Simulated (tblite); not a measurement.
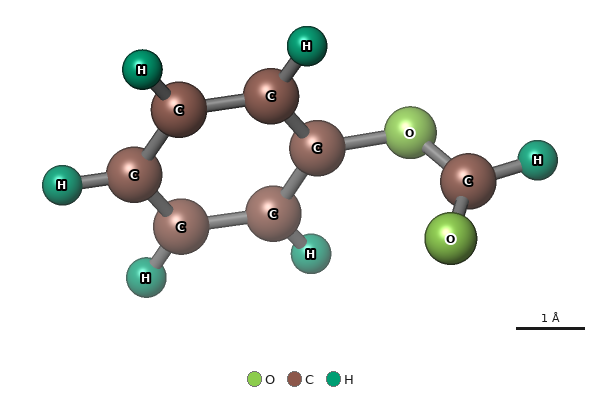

Fig. 1: The structure as given in the input (ball-and-stick view, seen at a tilt). Bond lengths as drawn: C–C 1.38 to 1.39 Å, C–H 1.08 to 1.10 Å and C–O 1.19 to 1.41 Å.

## C7H6O2: molecular dynamics (part 1 of 3)

C7H6O2 (phenyl formate), SMILES O=COc1ccccc1, computed with GFN2-xTB Langevin dynamics, gas phase (tblite 0.8.0).

It belongs to a series of runs on one base structure; here: H on C replaced by OCHO.

What the program printed
```
t/fs     T/K      E/eV
    0.0   319.0   -711.88095
   25.0   182.0   -711.51260
   50.0   305.7   -711.50817
   75.0   244.9   -711.52590
  100.0   264.2   -711.37853
  125.0   295.2   -711.33917
  150.0   268.0   -711.14864
  175.0   335.4   -711.28808
  200.0   305.3   -711.28427
  225.0   368.8   -711.26421
  250.0   331.1   -711.17900
  275.0   491.8   -711.40536
  300.0   383.9   -711.32433
  325.0   362.2   -711.37734
  350.0   454.7   -711.40136
  375.0   254.4   -711.07981
  400.0   414.9   -711.08299
  425.0   544.8   -711.30114
  450.0   375.3   -711.00463
  475.0   532.3   -711.45044
  500.0   358.8   -711.23707
  525.0   386.2   -710.99220
  550.0   395.8   -711.04183
  575.0   380.0   -711.09806
  600.0   495.3   -711.43535
  625.0   413.4   -711.19308
  650.0   436.9   -711.12085
  675.0   415.4   -711.24531
  700.0   390.1   -711.16959
  725.0   412.3   -711.18758
  750.0   521.4   -711.19533
  775.0   398.9   -711.01600
  800.0   593.5   -711.29900
  825.0   344.4   -711.08055
  850.0   404.6   -711.10463
  875.0   514.6   -711.38662
  900.0   367.8   -711.03322
  925.0   434.6   -711.13057
  950.0   427.6   -711.14238
  975.0   408.6   -711.17243
 1000.0   531.4   -711.14677
```

Trajectory as extended XYZ (Å, eV, eV/Å), 41 frames, from step=0 to step=40
```
15
Properties=species:S:1:pos:R:3:forces:R:3 step=0 time_fs=0.0 energy=-711.88095 temperature=319.0
O     2.5995   -0.2892    1.3117    0.0034   0.0015  -0.0072
C     2.7921   -0.2182    0.1364    0.0022  -0.0046   0.0041
O     1.8832   -0.0883   -0.8181    0.0030   0.0033   0.0047
C     0.5343   -0.0145   -0.4318    0.0001   0.0008   0.0018
C    -0.2054   -1.1780   -0.2985   -0.0023   0.0017  -0.0008
C    -1.5432   -1.0910    0.0454   -0.0011   0.0020   0.0018
C    -2.1296    0.1451    0.2578   -0.0018   0.0012   0.0017
C    -1.3789    1.3013    0.1275   -0.0024   0.0008   0.0010
C    -0.0405    1.2273   -0.2162   -0.0033   0.0000  -0.0015
H     3.7884   -0.2505   -0.3393   -0.0036  -0.0065   0.0001
H     0.2675   -2.1343   -0.4615    0.0022   0.0020  -0.0006
H    -2.1270   -1.9926    0.1523    0.0069  -0.0031  -0.0017
H    -3.1724    0.2075    0.5298   -0.0008  -0.0003  -0.0014
H    -1.8332    2.2653    0.2989    0.0007   0.0011  -0.0013
H     0.5607    2.1180   -0.3165   -0.0032   0.0001  -0.0008
15
Properties=species:S:1:pos:R:3:forces:R:3 step=1 time_fs=25.0 energy=-711.51260 temperature=182.0
O     2.5905   -0.2928    1.2520    0.4620  -0.2102   0.8024
C     2.8311   -0.2830    0.0860   -0.4462  -0.0962   0.2557
O     1.8979   -0.0105   -0.8119    0.0764  -0.6290  -0.8497
C     0.5531   -0.0213   -0.3979    0.1409  -0.0792  -0.0801
C    -0.2146   -1.1495   -0.2610    0.2191  -1.7802   0.3898
C    -1.5674   -1.1044    0.0231   -0.1808   1.9992   0.5773
C    -2.1660    0.1463    0.2710    0.3474   0.5872  -0.4322
C    -1.4012    1.3288    0.1372   -0.2621  -1.7079  -0.0827
C    -0.0705    1.1704   -0.2086   -0.1042   2.4303  -0.7050
H     3.8262   -0.5308   -0.3461   -0.4424   0.3535  -0.1673
H     0.2415   -2.1367   -0.2858    0.0737   0.1446  -0.3172
H    -2.1626   -1.9781    0.1479   -0.0637  -0.4666  -0.0935
H    -3.2351    0.2297    0.4733    0.3977  -0.1461   0.0555
H    -1.7781    2.3319    0.2503   -0.2701  -0.2061   0.0941
H     0.4684    2.0698   -0.5264    0.0523  -0.1934   0.5530
15
Properties=species:S:1:pos:R:3:forces:R:3 step=2 time_fs=50.0 energy=-711.50817 temperature=305.7
O     2.6304   -0.3275    1.2574   -0.8081   0.0442  -0.6986
C     2.6916   -0.2826    0.0579    1.5305   0.0032   0.2102
O     1.7693   -0.0527   -0.8667    0.2077  -0.0823   0.7526
C     0.4137    0.0410   -0.4266    1.8141   0.3009  -0.4000
C    -0.2359   -1.1460   -0.2281   -0.4401  -0.1672  -0.2984
C    -1.5391   -1.0855    0.1526   -2.2412   0.2035   0.1854
C    -2.1942    0.1536    0.2914   -0.0977  -0.3417   0.2496
C    -1.4983    1.3502    0.0884   -0.0228  -0.2025   0.6022
C    -0.1286    1.2813   -0.2419   -1.1914   0.9112   0.4050
H     3.7344   -0.4169   -0.4108   -1.1584   0.1654  -0.2001
H     0.2322   -2.0586   -0.4914    0.4417  -0.6456   0.1185
H    -2.2096   -1.9590    0.2957    0.9737   0.4014  -0.0951
H    -3.2603    0.0387    0.5997    0.9765   0.8022  -0.3464
H    -1.9655    2.3312    0.3022    0.2934  -0.8037  -0.3588
H     0.4653    2.2007   -0.3170   -0.2777  -0.5889  -0.1261
15
Properties=species:S:1:pos:R:3:forces:R:3 step=3 time_fs=75.0 energy=-711.52590 temperature=244.9
O     2.6169   -0.4117    1.1656   -0.1155  -0.3406   1.3495
C     2.6954   -0.3111   -0.0097    0.2437   0.3978  -0.3695
O     1.6942   -0.0039   -0.8178    0.2973  -0.0116  -1.1441
C     0.3341    0.0856   -0.4491    0.6188   0.1674   0.3471
C    -0.3628   -1.0993   -0.2153    0.2718   0.8790  -0.0557
C    -1.6692   -1.0788    0.1961   -0.7645  -0.1936   0.4047
C    -2.2861    0.1449    0.3691    0.2550  -0.2807  -0.0741
C    -1.5645    1.3092    0.1092   -1.6423  -0.1712  -0.0199
C    -0.2665    1.3457   -0.3375   -0.3336  -1.8040   0.6657
H     3.7070   -0.3944   -0.5162   -1.0575   0.1082  -0.2929
H     0.1337   -2.0161   -0.3249    0.6850  -0.9685  -0.1517
H    -2.2439   -1.9820    0.4496    0.5830   0.3383  -0.3242
H    -3.3106    0.0956    0.7228    0.1782   0.6231  -0.0922
H    -2.1521    2.1971    0.1937    0.0846   0.7065   0.1476
H     0.2114    2.2800   -0.4084    0.6958   0.5498  -0.3904
15
Properties=species:S:1:pos:R:3:forces:R:3 step=4 time_fs=100.0 energy=-711.37853 temperature=264.2
O     2.6004   -0.3907    1.1496   -0.9135   0.2619  -1.2480
C     2.6219   -0.2267   -0.0504    0.8008  -0.2607   0.8975
O     1.6298    0.0726   -0.9118    1.1323  -0.4435   0.8054
C     0.3242    0.0671   -0.4420   -1.1219   0.4885   0.4400
C    -0.3760   -1.0933   -0.1506    1.7732  -1.5170   0.1789
C    -1.6939   -1.0119    0.2212   -0.6399  -0.2138   0.1290
C    -2.3834    0.1951    0.4087    1.8444  -0.2062  -0.5461
C    -1.7053    1.3921    0.1589    0.9086  -1.7620  -0.3024
C    -0.3685    1.2583   -0.2972   -0.4653   1.8160  -0.6440
H     3.6435   -0.3367   -0.5250   -1.0205   0.3237  -0.5674
H     0.2472   -2.0607   -0.1533   -1.3649   1.2738  -0.1433
H    -2.2606   -1.9289    0.3575    0.2079   0.0778   0.1207
H    -3.3744    0.0643    0.7316   -1.0084   0.5184   0.2927
H    -2.1736    2.3458    0.2963    0.0624   0.1633  -0.0870
H     0.1204    2.1675   -0.7060   -0.1951  -0.5202   0.6740
15
Properties=species:S:1:pos:R:3:forces:R:3 step=5 time_fs=125.0 energy=-711.33917 temperature=295.2
O     2.4609   -0.3705    1.0955   -0.1375   0.0273   1.2891
C     2.5679   -0.1108   -0.0589   -1.4283  -0.7760   0.5558
O     1.5361    0.0996   -0.8701    1.4579  -0.2505  -1.1178
C     0.2418    0.0896   -0.4156   -0.3822   0.4157   0.6064
C    -0.4456   -1.0759   -0.1103    0.1302  -1.2217  -0.2239
C    -1.7689   -1.0976    0.3459    1.3573   3.0253  -1.0381
C    -2.3768    0.1862    0.4001   -0.7210  -0.9289  -0.2711
C    -1.6896    1.3645    0.0988    0.5015   0.0370   1.2968
C    -0.3052    1.3362   -0.2232   -2.5422  -0.0375   0.5345
H     3.5176   -0.1828   -0.5186    0.9479   0.4105  -1.2981
H     0.1064   -2.0099   -0.3188   -0.4062   0.4263   0.3944
H    -2.2410   -1.9896    0.6166   -0.5899  -0.8279   0.2064
H    -3.4815    0.2178    0.5829    1.1767   0.1426   0.1307
H    -2.1829    2.2999    0.4447    0.4648  -0.6124  -0.8933
H     0.2547    2.2412   -0.3183    0.1709   0.1702  -0.1718
15
Properties=species:S:1:pos:R:3:forces:R:3 step=6 time_fs=150.0 energy=-711.14864 temperature=268.0
O     2.4149   -0.4196    1.0765   -0.6136  -0.4007   1.4174
C     2.4889   -0.1631   -0.0733   -0.7146   0.3845  -0.5762
O     1.4643    0.0502   -0.9270    2.5035   0.4402  -0.0949
C     0.2330    0.0799   -0.3739   -1.3538   1.2618   0.1151
C    -0.3814   -1.1090   -0.1137   -3.2828   1.8704   1.1332
C    -1.7225   -1.0115    0.3255   -0.1168  -0.3972  -0.1087
C    -2.4782    0.2012    0.4468   -0.1444  -2.2709   0.3650
C    -1.7935    1.3572    0.2949    2.0407   0.2999  -1.9406
C    -0.4421    1.2848   -0.1930   -1.7265  -0.6938   1.1680
H     3.4509   -0.0132   -0.5033    0.8033   0.1109  -1.2750
H     0.1127   -1.9976   -0.2538    0.7453  -1.7915  -0.1337
H    -2.1276   -2.0034    0.5263   -0.5699   0.4803   0.0347
H    -3.5762    0.2588    0.6701    1.2859  -0.5680  -0.0768
H    -2.3122    2.2999    0.2256    0.1979   0.1385   0.4191
H     0.0230    2.2073   -0.3161    0.9459   1.1355  -0.4466
15
Properties=species:S:1:pos:R:3:forces:R:3 step=7 time_fs=175.0 energy=-711.28808 temperature=335.4
O     2.4113   -0.4499    1.0168    0.2014  -0.4727   0.4475
C     2.5012   -0.2254   -0.1551   -0.6482   0.5132   1.1939
O     1.4709    0.1452   -0.8912   -0.3039  -0.2814  -0.7204
C     0.1353    0.1218   -0.3676    1.1548   0.5885   0.5570
C    -0.4522   -1.1038    0.0124   -0.2605   0.8772  -1.0268
C    -1.8076   -1.1249    0.3215    0.2079  -0.0035   0.9218
C    -2.4116    0.1148    0.5679    0.9064  -0.4910  -0.2676
C    -1.7811    1.3037    0.2871    1.1865   0.4631  -0.3131
C    -0.4490    1.3841   -0.1777   -1.2284  -0.2751  -0.5594
H     3.4809   -0.1814   -0.6342   -0.1345   0.0016  -0.7444
H     0.1167   -2.0174   -0.0687    0.0112   0.0801  -0.1251
H    -2.3113   -2.0982    0.5089    0.3641   0.9871  -0.0504
H    -3.2974    0.2804    1.1037   -1.4226  -0.6346   0.1412
H    -2.3719    2.1854    0.4559    0.2105   0.3846   0.0675
H    -0.0309    2.3935   -0.4858   -0.2448  -1.7371   0.4785
15
Properties=species:S:1:pos:R:3:forces:R:3 step=8 time_fs=200.0 energy=-711.28427 temperature=305.3
O     2.4789   -0.5435    0.9535   -0.9335   0.3028  -0.1946
C     2.4090   -0.2994   -0.2193    0.9510  -0.4285   0.1296
O     1.4077    0.1442   -0.9733    0.1718  -0.0583   1.0267
C     0.1541    0.1763   -0.3226   -0.2943  -0.7213  -1.2275
C    -0.5030   -1.0375   -0.1323    1.9889  -0.7920   0.4355
C    -1.7011   -1.0497    0.5035   -1.3194   0.5393  -0.9754
C    -2.4635    0.1059    0.6454    0.1812   0.2628  -0.3578
C    -1.8633    1.2947    0.3398   -0.1685   2.2260   0.1150
C    -0.5774    1.3217   -0.1936    0.3982   1.5992   0.6403
H     3.3249   -0.4878   -0.8115   -0.2578   0.3470  -0.6376
H     0.0499   -1.9766   -0.3706   -0.5667   0.7847   0.3154
H    -2.2276   -1.9461    0.5553   -0.5593  -1.5144   0.4883
H    -3.5286    0.1234    0.7724   -0.0993  -0.3935   0.7255
H    -2.3857    2.3039    0.5308    0.6932  -1.6953  -0.5439
H    -0.1136    2.2905   -0.4200   -0.1853  -0.4586   0.0605
15
Properties=species:S:1:pos:R:3:forces:R:3 step=9 time_fs=225.0 energy=-711.26421 temperature=368.8
O     2.4511   -0.6031    0.7771    0.2491  -0.7426   3.1352
C     2.4250   -0.3190   -0.3542    1.1865  -0.2708  -1.0391
O     1.4080    0.0793   -1.0134   -2.2237   1.6245  -1.6588
C     0.0838    0.1876   -0.4549    0.3723  -0.3576   0.4940
C    -0.4860   -1.0125   -0.0517    3.0689  -0.4143  -1.5168
C    -1.7026   -1.0913    0.4391   -3.6828   0.4443   2.6091
C    -2.4242    0.0853    0.7193    0.4139   1.4884  -0.7445
C    -1.9192    1.3329    0.2768    0.8876  -1.1187   0.5669
C    -0.6136    1.3686   -0.2249   -0.0975  -1.5852  -0.3477
H     3.3362   -0.4162   -0.9923   -0.3673   0.2568  -0.2978
H     0.1449   -1.8839   -0.1269   -0.0550  -0.2834  -0.1748
H    -2.1042   -2.0192    0.8593    0.1759   0.2432  -0.3820
H    -3.3207    0.1418    1.3219   -0.1074  -0.4886  -0.3355
H    -2.3815    2.3006    0.4443   -0.2251  -0.4637   0.1142
H    -0.0799    2.2351   -0.4226    0.4046   1.6676  -0.4223
15
Properties=species:S:1:pos:R:3:forces:R:3 step=10 time_fs=250.0 energy=-711.17900 temperature=331.1
O     2.4047   -0.7482    0.5992   -0.7056  -0.4382   0.6004
C     2.2905   -0.3070   -0.5045    2.8680  -0.1882   0.6299
O     1.2923    0.2280   -1.0962   -1.5065  -0.2740  -0.5790
C     0.0389    0.1348   -0.4359    0.7263  -0.5314   0.1714
C    -0.4656   -1.0666    0.1072    2.7304   0.0061  -2.5168
C    -1.6894   -1.0918    0.6154   -3.4005   0.0564   1.5960
C    -2.4538    0.0767    0.6971    1.8342   1.6480   0.0897
C    -1.8290    1.2993    0.3300   -0.8210  -1.4738  -1.0631
C    -0.6263    1.3288   -0.3471    0.7096   0.1764  -0.5272
H     3.2535   -0.2209   -1.0847   -0.6914   0.1695  -0.5303
H     0.0126   -2.0043   -0.1978    0.2113   0.4055   0.6163
H    -2.1538   -2.0093    1.0024    0.3540   0.2888  -0.3713
H    -3.4307    0.1437    1.1201   -0.3136  -0.2711   0.1179
H    -2.3723    2.1798    0.1924   -1.0991   1.1421   0.5985
H    -0.1513    2.1754   -0.9257   -0.8961  -0.7162   1.1678
15
Properties=species:S:1:pos:R:3:forces:R:3 step=11 time_fs=275.0 energy=-711.40536 temperature=491.8
O     2.3528   -0.9043    0.4132   -0.0347  -0.4897   1.1786
C     2.3424   -0.1976   -0.5395    0.5368  -0.3971  -0.6056
O     1.2698    0.2633   -1.1549   -0.4012   0.0696   0.7041
C     0.0249    0.0964   -0.4587    0.5055  -1.2422   0.0643
C    -0.4157   -1.1074    0.1462    0.2460   1.5192   0.0365
C    -1.6695   -1.0304    0.7310    0.5267  -2.2070   0.4652
C    -2.4729    0.0548    0.7574   -0.8500   1.2468  -0.5948
C    -2.0243    1.2298    0.1988    1.0275   1.6011   0.4793
C    -0.7275    1.2346   -0.3321   -0.4959   0.9382  -0.1853
H     3.3210    0.0300   -1.0204   -0.6237   0.4967  -0.4598
H     0.2356   -1.9274    0.3964   -0.0664  -0.1005  -0.5950
H    -2.0463   -1.9072    1.2592    0.2338   0.0004  -0.1781
H    -3.4546   -0.0174    1.1721   -0.3323   0.0654   0.2904
H    -2.4829    2.2389    0.3857    0.1235  -1.3230  -0.4245
H    -0.2371    2.1638   -0.6233   -0.3957  -0.1778  -0.1752
15
Properties=species:S:1:pos:R:3:forces:R:3 step=12 time_fs=300.0 energy=-711.32433 temperature=383.9
O     2.4927   -0.9847    0.2873   -0.1975   0.5781  -0.6187
C     2.3546   -0.1794   -0.6007   -0.3035  -0.5287   1.0639
O     1.1913    0.2761   -1.0974    1.5004   0.9095   0.0304
C     0.0207    0.2449   -0.3525    0.4209  -2.7038  -0.7905
C    -0.3786   -1.0243    0.1154    0.4767   0.5164   0.3426
C    -1.5729   -1.1453    0.7956    0.9117  -3.1592  -0.3110
C    -2.4065   -0.0971    0.7808   -2.7935   1.0440   1.3217
C    -2.0619    1.0854    0.2243    0.1805   2.7919  -1.0746
C    -0.8223    1.3040   -0.4034   -1.8164  -1.6867   1.7570
H     3.2364    0.3245   -1.0333   -0.3610  -0.0399  -0.5137
H     0.3019   -1.8521   -0.0342   -0.1576   0.0774   0.1915
H    -1.8919   -2.1676    1.1544    0.3831   1.3111  -0.2509
H    -3.4092   -0.1205    1.2501    0.6478  -0.3010  -0.2325
H    -2.7654    1.9541    0.2074    0.4954  -0.9373   0.0999
H    -0.5842    2.1820   -0.8565    0.6130   2.1281  -1.0152
15
Properties=species:S:1:pos:R:3:forces:R:3 step=13 time_fs=325.0 energy=-711.37734 temperature=362.2
O     2.6256   -0.8914    0.2747   -0.6952   0.4346  -0.5123
C     2.3934   -0.2107   -0.6870   -0.9065   0.2988   0.4559
O     1.2603    0.5083   -1.0018    0.4030  -1.5706   0.3644
C    -0.0209    0.1908   -0.4444    1.3620  -1.0531   1.0557
C    -0.2718   -1.0847    0.1411   -1.7849   0.8104  -0.6616
C    -1.5489   -1.3033    0.7150    0.4408   1.4681   0.0112
C    -2.4675   -0.2234    0.8056    0.1660  -0.6601   0.3643
C    -2.1728    1.0062    0.2584    2.6567  -1.9185  -0.5722
C    -0.9286    1.2192   -0.3438    0.0516   0.8956  -0.8609
H     3.1621   -0.0698   -1.4541   -0.1507   0.4596  -0.3169
H     0.3843   -1.9143   -0.0551    0.1683   0.0722   0.3429
H    -1.7921   -2.2312    1.2187    0.1281   0.0565  -0.3207
H    -3.4325   -0.2791    1.3398    0.6819  -0.4612  -0.3799
H    -2.7978    1.7945    0.2954   -2.0771   2.2008   0.2300
H    -0.6524    2.1866   -0.8518   -0.4440  -1.0331   0.8001
```

The tblite run behind this (15 atoms in its input) took 27 s (wall time) on one thread of AMD EPYC, with a peak memory of 0.18 GiB. The host was shared, so the time is rough.
